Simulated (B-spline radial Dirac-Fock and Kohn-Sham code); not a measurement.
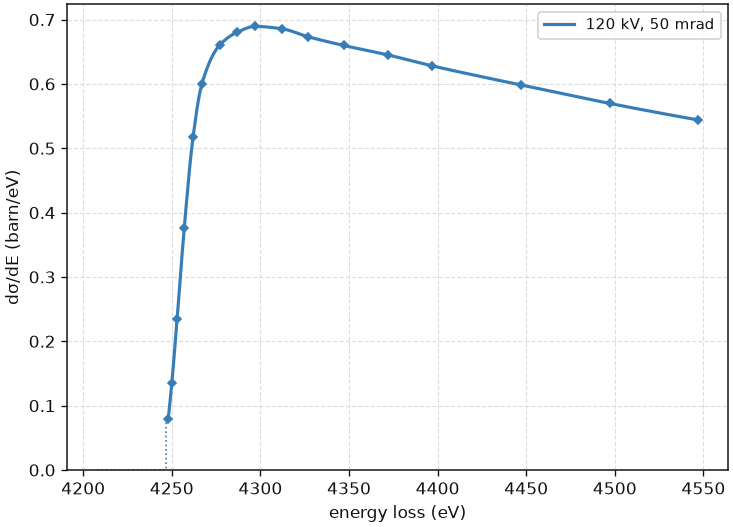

Energy-differential cross section of an inner-shell edge in electron energy loss, for the beam voltage and collection angle in the key. The figure is for the californium atom, M5 (3d5/2) edge at 4247.0 eV. Computed with a B-spline radial code: the first Born approximation on oscillator strengths in a Dirac–Hartree–Slater potential with a Latter tail, continuum alone (no white lines or fine structure).

Q: What shape has the edge at 120 kV, 50 mrad?

A: A delayed maximum about 50 eV above the edge; the outgoing f wave must pass a centrifugal barrier.

Q: What partial cross section goes with a 100 eV window at 120 kV, 50 mrad?

A: 60.9 barn.
